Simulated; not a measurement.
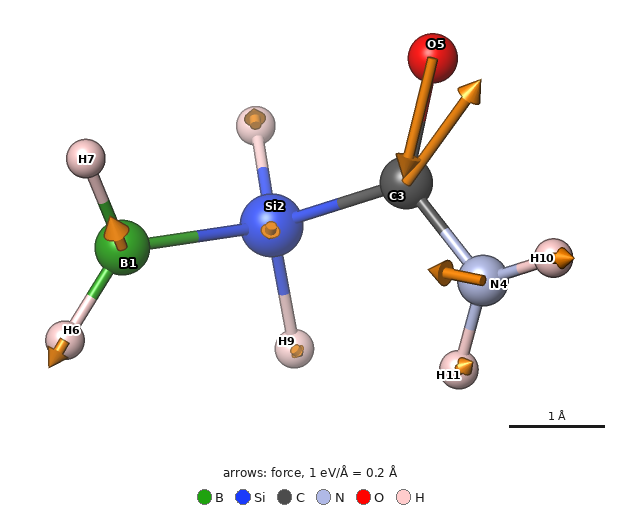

Starting geometry of CH₆BNOSi with the computed forces as orange arrows. Style: ball-and-stick. Shown at a tilt.

The run was meant to prepare an end point of a later path (hydrogen shift) calculation, from a guessed geometry; whether the relaxed structure still is that end point isn't judged here.

Theory: RKS PBE-D4/def2-SVP.

The input:
```yaml
crystal:
  periodic: [false, false, false]
  atoms:
    - { symbol: B, position_ang: [-1.0741, -0.1325, 1.7816] }
    - { symbol: Si, position_ang: [-0.1712, -1.0131, 0.3557] }
    - { symbol: C, position_ang: [0.4889, 0.2261, -0.8322] }
    - { symbol: "N", position_ang: [1.7966, 0.6835, -0.6471] }
    - { symbol: O, position_ang: [-0.2656, 0.6794, -1.8863] }
    - { symbol: H, position_ang: [-0.7814, -0.1989, 2.8919] }
    - { symbol: H, position_ang: [-2.012, 0.6108, 1.5087] }
    - { symbol: H, position_ang: [-1.0545, -1.8853, -0.3637] }
    - { symbol: H, position_ang: [0.9298, -1.7852, 0.9817] }
    - { symbol: H, position_ang: [2.1405, 1.3836, -1.2635] }
    - { symbol: H, position_ang: [2.29785, 0.20249, 0.12684] }
basis:
  gaussian: { orbitals: def2-SVP }
hamiltonian:
  xc: pbe
  dispersion: d4
relax:
  f_tol: 0.02
  max_steps: 50
```

Launched with:
```bash
dft run input.yaml --threads 2 --pin off --max-ram 3072MiB --backend cpu --events-out ev --progress --plain --runs-dir out
```

What follows when this structure is relaxed?

It isn't relaxed: the largest force vector, on C3, is 7.39 eV/Å. The final displacements have little in common with the starting forces (cosine between the two patterns 0.12). The largest move after the best rigid fit is that of H11, 1.10 Å. By element the largest moves are H 1.10 Å, O 1.04 Å, N 0.52 Å, Si 0.31 Å, B 0.30 Å, C 0.27 Å. Some distances before and after: C3–O5 1.373 → 1.223 Å, Si2–C3 1.839 → 1.989 Å, B1–Si2 1.904 → 1.989 Å, B1–H6 1.150 → 1.221 Å. Bond angles that change, for instance: H10–N4–H11 128.3° → 119.1°, B1–Si2–C3 110.0° → 101.3°, B1–Si2–H9 106.1° → 114.8°. Among other motions, groups turn about Si2–C3 by about 55°, B1–Si2 by about 40°. Over 37 accepted moves (43 points after the start) the energy falls by 25.3 kcal/mol. The largest force component goes from 6.2 to 0.0055 eV/Å. The line search rejected the trial steps at points 14, 15, 23, 30, 38, 41 of the run, counted from 0.

The PBE-D4/def2-SVP relaxation behind this (11 atoms in its input) needed 97 s (wall time) on 2 threads of Arm Neoverse V2, with a peak memory of 0.17 GiB. The host was shared with other jobs. The program was a development build.
